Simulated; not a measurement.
## PbS2 (model cell, started as fluorite), mode at q = (0.25, -0.5, -0.25) of 160.0i cm⁻¹, pattern of space group no. 142: energy from the parent against largest atomic shift, fitted and tested on a withheld row

System: PbS2 (model cell, started as fluorite), mode at q = (0.25, -0.5, -0.25) of 160.0i cm⁻¹, pattern of space group no. 142, 4 Pb and 8 S in the cell. Cell as run: a = 6.648, b = 6.648, c = 8.142 Å, angles 65.9, 65.9, 90.0°, 12 atoms. From the study “PbS2 (model cell, started as fluorite): a soft mode frozen in”.

Method: DFT PBEsol, scalar-relativistic, plane waves, PAW. Settings shared by all rows: cutoff 420 eV, Methfessel-Paxton occupations, smearing width 0.15 eV. Each path keeps the symmetry of its pattern, so a lower phase may lie along a pattern not tried. Spin-orbit coupling is left out, which can matter for the heavy elements here. The starting cell was built on a prototype and not taken from a measurement, so the phase need not exist.

The table, with one value held back:

```tsv
largest atomic shift (Å)	energy from the parent (meV/atom)
0	0.00
0.04	-1.60
0.08	-6.45
0.14	-18.90
0.22	?
0.32	-58.91
0.45	-66.06
0.6	-40.76
```

**Question.** Fit the rows given and predict the energy from the parent at largest atomic shift = 0.22 Å.

**Law.** Measured from the parent, where it is zero, the energy is expanded in even powers of the amplitude, as for a mode whose two signs are alike. In symbols, E = c2 u² + c4 u⁴ + c6 u⁶, with energy from the parent in meV/atom.

**Fit.** Least squares on 6 rows gives c2 = -951.004, c4 = 4079.91 and c6 = -4869.61.

```tsv
largest atomic shift (Å)	computed	fit	computed − fit
0.04	-1.60	-1.511	-0.089
0.08	-6.45	-5.921	-0.529
0.14	-18.90	-17.109	-1.791
0.32	-58.91	-59.831	0.921
0.45	-66.06	-65.713	-0.347
0.6	-40.76	-40.802	0.042
```

The quadratic term is negative, so the parent is unstable along this mode; the fit's minimum lies at u = 0.407 Å, 67.7 meV/atom down.

**Prediction.** At largest atomic shift = 0.22 Å the law predicts -37.023 meV/atom. The computed value is -38.62 meV/atom, 1.597 below the prediction (4.3 % of it). The row lies between fitted rows, so this is an interpolation. The miss is 1.9 times the rms residual of the fit, 0.863.

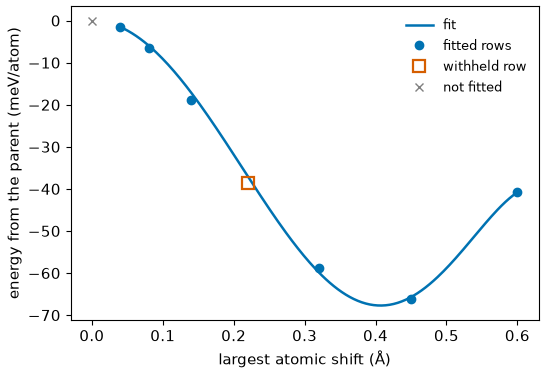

The rows, the fitted law and the withheld row.

Measured cost of this study's runs, whether or not they are used above (PBEsol, PbS2, cutoff 420 eV), all on 4 threads of Arm Neoverse V1, shared host:

| run | atoms | k-mesh | q-mesh | runs | wall time |
| --- | --- | --- | --- | --- | --- |
| SCF | 3 | 6×6×6 | – | 1 | 0.93 s |
| cell relaxation | 3 | 6×6×6 | – | 1 | 2.7 s |
| cell relaxation | 3 | 10×10×10 | – | 1 | 5 s |
| cell relaxation | 3 | 12×12×12 | – | 1 | 5.8 s |
| SCF | 3 | 12×12×12 | – | 1 | 2 s |
| DFPT phonons | 3 | 12×12×12 | – | 1 | 21 s |
| DFPT phonons | 3 | 12×12×12 | 4×4×4 | 1 | 10 min |
| SCF | 6 | 8×8×6 | – | 8 | 4.5 to 4.7 s each |
| cell relaxation | 6 | 8×8×6 | – | 2 | 95 s to 3.5 min each |
| cell relaxation | 6 | 8×8×4 | – | 1 | 25 s |
| DFPT phonons | 6 | 8×8×4 | – | 1 | 73 s |
| SCF | 12 | 6×6×6 | – | 8 | 9.8 to 17 s each |

[Logs are printed without paths, hosts, clocks, repeated set-up lines and the standing remarks that a program may print on its own settings, such as how far it seeks lower states.]

[Hosts, paths, dates, database ids (printed as entryN), source tags and the programs' standing remarks are cut or masked in the printed files.]
